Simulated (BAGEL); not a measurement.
# singlet [C2H2F3]+: levels of theory compared

We compute a comparison of 6 runs (HF/3-21G, HF/6-31G*, HF/def2-SVP, B3LYP/6-31G*, PBE0/def2-SVP, RI-MP2/def2-SVP) of singlet [C2H2F3]+. 

The results are computed with BAGEL 1.2.2.

1 further run of the same task is left out (set aside as unsound or not needed).

**1. The structure to begin with**

[C2H2F3]+ has 7 atoms, charge +1, and is taken as a singlet. As SMILES of the parent species, `[CH2]C(F)(F)F`. Geometry: relaxed at PBE0-D4/def2-TZVP. That shape belongs to the parent species and isn't relaxed for this state.

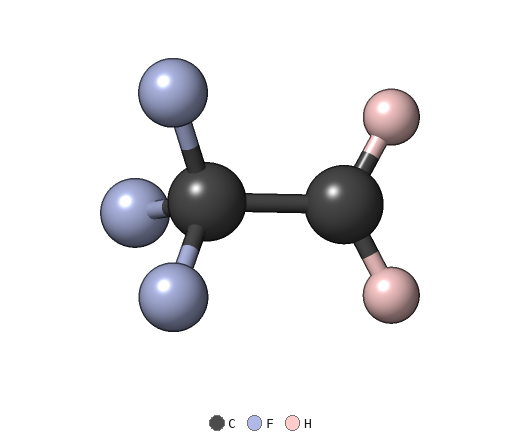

Viewed from a chosen angle; carbon dark grey, fluorine light blue, hydrogen pink.

**2. A single-point energy at HF/3-21G (density fitting with qzvpp-jkfit) (run 1)**

Contents of input.json:

```json
{ "bagel": [

{
  "title": "molecule",
  "basis": "3-21g",
  "df_basis": "qzvpp-jkfit",
  "angstrom": "true",
  "geometry": [
    { "atom": "C", "xyz": [   -0.264300,    0.823800,    0.273900 ] },
    { "atom": "C", "xyz": [    0.195600,   -0.510000,   -0.157200 ] },
    { "atom": "F", "xyz": [   -0.758400,   -1.177200,   -0.836600 ] },
    { "atom": "F", "xyz": [    0.534300,   -1.279100,    0.886000 ] },
    { "atom": "F", "xyz": [    1.259800,   -0.430000,   -0.967200 ] },
    { "atom": "H", "xyz": [   -0.791300,    0.918400,    1.211200 ] },
    { "atom": "H", "xyz": [   -0.175800,    1.654100,   -0.410200 ] }
  ]
},
{ "title": "hf", "charge": 1 },
{ "title": "print", "file": "orbitals.molden", "orbitals": "true" }

]}
```

Started as:

```sh
$ BAGEL_NUM_THREADS=1 BAGEL input.json > input.out
```

The program printed:

```text
* using 1 threads per process

  ===============================================================
  ===============================================================

  *** Geometry ***

  { "atom" : "C", "xyz" : [     -0.499455,      1.556756,      0.517596 ] },
  { "atom" : "C", "xyz" : [      0.369630,     -0.963760,     -0.297065 ] },
  { "atom" : "F", "xyz" : [     -1.433168,     -2.224586,     -1.580945 ] },
  { "atom" : "F", "xyz" : [      1.009681,     -2.417149,      1.674297 ] },
  { "atom" : "F", "xyz" : [      2.380677,     -0.812582,     -1.827743 ] },
  { "atom" : "H", "xyz" : [     -1.495340,      1.735524,      2.288836 ] },
  { "atom" : "H", "xyz" : [     -0.332214,      3.125796,     -0.775166 ] },

  Number of auxiliary basis functions:      417

  Since a DF basis is specified, we compute 2- and 3-index integrals:
    o Being stored without compression. Storage requirement is 0.008 GB

  Number of basis functions:       49
  Number of electrons      :       41

    * METHOD: MOLECULE                             0.10

  *** RHF ***

  === Nuclear Repulsion ===
   191.9360257865

      * DIIS with orbital gradients will be used.

  === RHF iteration (3-21g) ===
      0       -372.48644331          0.03698047           0.02
      1       -372.67903459          0.02304812           0.02
      2       -372.75931032          0.00211794           0.02
      3       -372.76098264          0.00056477           0.02
      4       -372.76113111          0.00021459           0.02
      5       -372.76115370          0.00008140           0.02
      6       -372.76115598          0.00002472           0.02
      7       -372.76115621          0.00000427           0.02
      8       -372.76115622          0.00000187           0.02
      9       -372.76115622          0.00000086           0.02
     10       -372.76115622          0.00000023           0.02
     11       -372.76115622          0.00000009           0.02
     12       -372.76115622          0.00000004           0.02
     13       -372.76115622          0.00000002           0.02
     14       -372.76115622          0.00000001           0.02
    * SCF iteration converged.

    * Permanent dipole moment:
           (    1.107932,    -3.092394,    -0.983377) a.u.

    * METHOD: HF                                   0.33

    * METHOD: PRINT                                0.00

  ===============================================================
```

Wall time 0.6 s (1 thread of Arm Neoverse V2, shared host).

**3. The energy at HF/6-31G(d) (density fitting with qzvpp-jkfit, spherical functions) (run 2)**

Contents of input.json:

```json
{ "bagel" : [

{
  "title" : "molecule",
  "basis" : "6-31gs.json",
  "df_basis" : "qzvpp-jkfit",
  "angstrom" : true,
  "geometry" : [
    { "atom" : "C", "xyz" : [      -0.264300,       0.823800,       0.273900 ] },
    { "atom" : "C", "xyz" : [       0.195600,      -0.510000,      -0.157200 ] },
    { "atom" : "F", "xyz" : [      -0.758400,      -1.177200,      -0.836600 ] },
    { "atom" : "F", "xyz" : [       0.534300,      -1.279100,       0.886000 ] },
    { "atom" : "F", "xyz" : [       1.259800,      -0.430000,      -0.967200 ] },
    { "atom" : "H", "xyz" : [      -0.791300,       0.918400,       1.211200 ] },
    { "atom" : "H", "xyz" : [      -0.175800,       1.654100,      -0.410200 ] }
  ]
},

{ "title" : "hf", "charge" : 1 },

{ "title" : "print", "file" : "orbitals.molden", "orbitals" : true }

]}
```

The basis set 6-31G* is read from a file made from the Basis Set Exchange's data (not shown).

Started as:

```sh
$ BAGEL_NUM_THREADS=1 BAGEL input.json > input.out
```

The program printed:

```text
* using 1 threads per process

  ===============================================================
  ===============================================================

  *** Geometry ***

  { "atom" : "C", "xyz" : [     -0.499455,      1.556756,      0.517596 ] },
  { "atom" : "C", "xyz" : [      0.369630,     -0.963760,     -0.297065 ] },
  { "atom" : "F", "xyz" : [     -1.433168,     -2.224586,     -1.580945 ] },
  { "atom" : "F", "xyz" : [      1.009681,     -2.417149,      1.674297 ] },
  { "atom" : "F", "xyz" : [      2.380677,     -0.812582,     -1.827743 ] },
  { "atom" : "H", "xyz" : [     -1.495340,      1.735524,      2.288836 ] },
  { "atom" : "H", "xyz" : [     -0.332214,      3.125796,     -0.775166 ] },

  Number of auxiliary basis functions:      417

  Since a DF basis is specified, we compute 2- and 3-index integrals:
    o Being stored without compression. Storage requirement is 0.018 GB

  Number of basis functions:       74
  Number of electrons      :       41

    * METHOD: MOLECULE                             0.13

  *** RHF ***

  === Nuclear Repulsion ===
   191.9360257865

      * DIIS with orbital gradients will be used.

  === RHF iteration (6-31gs.json) ===
      0       -374.48218771          0.03010093           0.03
      1       -374.68129548          0.02040271           0.03
      2       -374.80293614          0.00174599           0.03
      3       -374.80499791          0.00040643           0.03
      4       -374.80512866          0.00016393           0.03
      5       -374.80515111          0.00006529           0.03
      6       -374.80515418          0.00001973           0.03
      7       -374.80515450          0.00000375           0.03
      8       -374.80515451          0.00000186           0.03
      9       -374.80515451          0.00000084           0.03
     10       -374.80515451          0.00000030           0.03
     11       -374.80515451          0.00000015           0.03
     12       -374.80515451          0.00000006           0.03
     13       -374.80515451          0.00000003           0.03
     14       -374.80515451          0.00000001           0.03
     15       -374.80515451          0.00000000           0.03
    * SCF iteration converged.

    * Permanent dipole moment:
           (    1.032159,    -2.917122,    -0.932830) a.u.

    * METHOD: HF                                   0.58

    * METHOD: PRINT                                0.01

  ===============================================================
```

Wall time 0.89 s (1 thread of Arm Neoverse V2, shared host).

Runs 3 to 5 aren't shown in full; the table further down has their settings and results.

**4. A single-point energy at RI-MP2/def2-SVP (density fitting with qzvpp-jkfit) (run 6)**

Contents of mp2.json:

```json
{ "bagel" : [

{
  "title" : "molecule",
  "basis" : "svp",
  "df_basis" : "qzvpp-jkfit",
  "angstrom" : true,
  "geometry" : [
    { "atom" : "C", "xyz" : [   -0.264300,    0.823800,    0.273900 ] },
    { "atom" : "C", "xyz" : [    0.195600,   -0.510000,   -0.157200 ] },
    { "atom" : "F", "xyz" : [   -0.758400,   -1.177200,   -0.836600 ] },
    { "atom" : "F", "xyz" : [    0.534300,   -1.279100,    0.886000 ] },
    { "atom" : "F", "xyz" : [    1.259800,   -0.430000,   -0.967200 ] },
    { "atom" : "H", "xyz" : [   -0.791300,    0.918400,    1.211200 ] },
    { "atom" : "H", "xyz" : [   -0.175800,    1.654100,   -0.410200 ] }
  ]
},
{
  "title" : "hf",
  "charge" : 1
},
{
  "title" : "mp2",
  "charge" : 1,
  "ncore" : 5
}

]}
```

Started as:

```sh
$ BAGEL_NUM_THREADS=1 BAGEL mp2.json > mp2.out
```

The program printed:

```text
* using 1 threads per process

  ===============================================================
  ===============================================================

  *** Geometry ***

  { "atom" : "C", "xyz" : [     -0.499455,      1.556756,      0.517596 ] },
  { "atom" : "C", "xyz" : [      0.369630,     -0.963760,     -0.297065 ] },
  { "atom" : "F", "xyz" : [     -1.433168,     -2.224586,     -1.580945 ] },
  { "atom" : "F", "xyz" : [      1.009681,     -2.417149,      1.674297 ] },
  { "atom" : "F", "xyz" : [      2.380677,     -0.812582,     -1.827743 ] },
  { "atom" : "H", "xyz" : [     -1.495340,      1.735524,      2.288836 ] },
  { "atom" : "H", "xyz" : [     -0.332214,      3.125796,     -0.775166 ] },

  Number of auxiliary basis functions:      417

  Since a DF basis is specified, we compute 2- and 3-index integrals:
    o Being stored without compression. Storage requirement is 0.021 GB

  Number of basis functions:       80
  Number of electrons      :       41

    * METHOD: MOLECULE                             0.13

  *** RHF ***

  === Nuclear Repulsion ===
   191.9360257865

      * DIIS with orbital gradients will be used.

  === RHF iteration (svp) ===
      0       -374.20662110          0.02572468           0.04
      1       -374.39388914          0.01686682           0.04
      2       -374.50106953          0.00154962           0.04
      3       -374.50312464          0.00034938           0.03
      4       -374.50324878          0.00013672           0.03
      5       -374.50326708          0.00005575           0.03
      6       -374.50326987          0.00001572           0.03
      7       -374.50327012          0.00000298           0.03
      8       -374.50327013          0.00000115           0.03
      9       -374.50327013          0.00000065           0.03
     10       -374.50327013          0.00000024           0.03
     11       -374.50327013          0.00000010           0.03
     12       -374.50327013          0.00000004           0.03
     13       -374.50327013          0.00000002           0.03
     14       -374.50327013          0.00000001           0.03
    * SCF iteration converged.

    * Permanent dipole moment:
           (    1.053615,    -3.004534,    -0.964479) a.u.

    * METHOD: HF                                   0.62

  *** RHF ***

  === Nuclear Repulsion ===
   191.9360257865

      * DIIS with orbital gradients will be used.

  === RHF iteration (svp) ===
      0       -374.50327013          0.00000000           0.03
    * SCF iteration converged.

    * Permanent dipole moment:
           (    1.053615,    -3.004533,    -0.964479) a.u.

  === DF-MP2 calculation ===

    * freezing 5 orbitals
    * 3-index integral transformation done
    * assembly done

      MP2 correlation energy:   -0.7802916048      0.03

      MP2 total energy:       -375.2835617317

    * METHOD: MP2                                  0.11

  ===============================================================
```

It took 1 s on 1 thread of Arm Neoverse V2, shared host; peak memory 0.097 GiB.

**5. All runs side by side**

```csv
run,level,frozen core orbitals,energy (Eh),HOMO energy (eV),LUMO energy (eV),HOMO–LUMO gap (eV),wall time
1,HF/3-21G (density fitting with qzvpp-jkfit),–,-372.761156,-23.32,-9.14,14.18,0.6 s
2,"HF/6-31G* (density fitting with qzvpp-jkfit, spherical functions)",–,-374.805155,-23.47,-8.59,14.87,0.89 s
3,HF/def2-SVP (density fitting with qzvpp-jkfit),–,-374.503270,-23.80,-8.87,14.93,0.92 s
4,"B3LYP/6-31G* (density fitting with qzvpp-jkfit, spherical functions)",–,-376.488585,-17.36,-13.43,3.93,5.4 s
5,PBE0/def2-SVP (density fitting with qzvpp-jkfit),–,-375.832135,-18.03,-13.49,4.55,6 s
6,RI-MP2/def2-SVP (density fitting with qzvpp-jkfit),5,-375.283562,–,–,–,1 s
```

**6. What came out**

```
                                          quantity          value
                               run 6: total energy  -375.28356 Eh
run 6: correlation energy (5 core orbitals frozen)     -780.3 mEh
```

Over runs 1, 2, 3, 4, 5 the HOMO–LUMO gap runs from 3.93 eV (B3LYP/6-31G*) to 14.93 eV (HF/def2-SVP). The two ends differ in method and basis. Totals of different functionals can't be ranked against each other. All runs together took 15 s, the longest 6 s.
